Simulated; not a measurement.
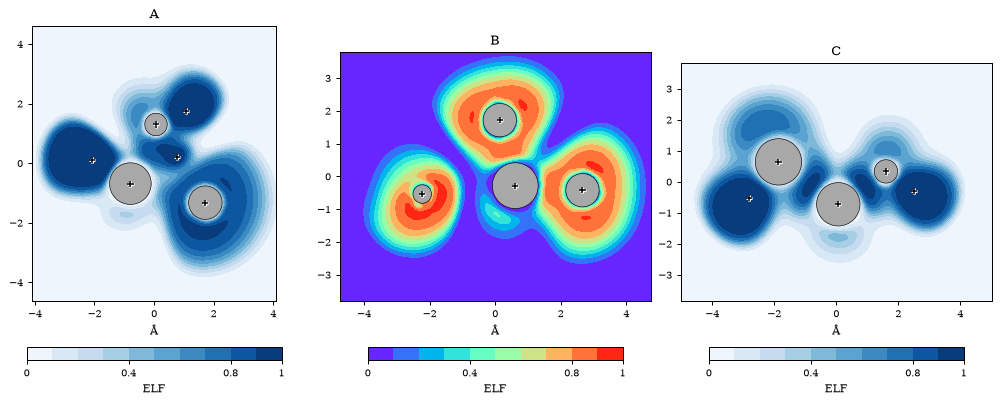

The ELF of 3 systems, each on a plane through atoms (crosses mark nuclei in the plane; grey discs cover the cores).

Method: RKS PBE0-D4/def2-TZVPP.

System 1: Cl2H2Si···H2O, the plane of atoms Cl3, Si1 and Cl4. The product side of a reaction path; geometry: PBE0-D4/def2-TZVP.

```xyz
8

Si   -0.4387   -0.7247   -0.6481
O     1.1884    1.0755    0.8447
Cl   -1.3393   -2.1109   -1.8705
Cl   -1.9164    0.1140    0.5065
H     0.1448    0.2941   -1.5337
H     1.0504    0.8710    1.7734
H     0.5012   -1.4695    0.2031
H     0.8096    1.9504    0.7245
```

System 2: CH7AsSi···NH3, the plane of atoms Si1, C5 and H11. The product side of a reaction path; geometry: PBE0-D4/def2-TZVP.

```csv
atom,x (Å),y (Å),z (Å)
Si,-0.5238,-1.2389,-0.4589
N,1.1277,1.4653,1.3528
H,0.3841,-1.6111,0.6620
H,-1.1441,-2.4990,-0.9599
C,-1.8276,-0.0306,0.1103
H,1.6791,2.2189,0.9609
As,0.6649,-0.3392,-2.2999
H,0.9790,1.6828,2.3308
H,1.7000,0.6301,1.3192
H,-2.4925,0.2430,-0.7118
H,-2.4320,-0.4627,0.9118
H,-1.3317,0.8663,0.4881
H,1.5327,0.5454,-1.4180
H,1.6843,-1.4702,-2.2874
```

System 3: CH5Si···CH4···HS, the plane of atoms H6, C2 and H8. A transition-state structure; geometry: PBE0-D4/def2-TZVP.

```csv
atom,x (Å),y (Å),z (Å)
Si,-0.6265,-0.1221,-0.4478
C,0.8485,-1.3667,0.5311
H,-0.4795,-1.1639,-1.5276
H,-2.0251,-0.3392,-0.0156
C,-0.0067,1.4340,-1.2598
H,0.3478,-0.2950,1.0533
S,-0.4057,1.1787,1.7888
H,1.4005,-1.3914,1.4783
H,1.5707,-1.3053,-0.2813
H,0.2455,-2.2718,0.4659
H,0.0020,1.3199,-2.3462
H,1.0139,1.6436,-0.9274
H,-0.6224,2.2865,-0.9702
H,-1.2629,0.3928,2.4585
```

> Which map belongs to which system?

Panel A is system 3, CH5Si···CH4···HS: the plane holds Si, C, H and S. Si1···H6 (1.80 Å): the ELF climbs to about 0.95 towards the hydrogen, whose own shell it is. Panel B is system 1, Cl2H2Si···H2O: the plane holds Si, O and Cl. Si1···O2 (2.85 Å): the ELF dips to about 0.05 between them. Panel C is system 2, CH7AsSi···NH3: the plane holds Si, C, As and H. C–Si (1.87 Å): the ELF peaks at about 0.95 between the atoms: a shared electron pair.

Time and hardware: 3 timed runs behind this (PBE0-D4/def2-TZVPP; inputs of 8 to 14 atoms) took 1.9 to 2.3 s of wall time each, on 4 to 8 threads of Arm Neoverse V2. Launch command of the longest: `dft run in.yaml --threads 8 --pin off --events-out ev --progress --plain --max-ram 19148MiB`. The hosts were shared, and the program was a development build.
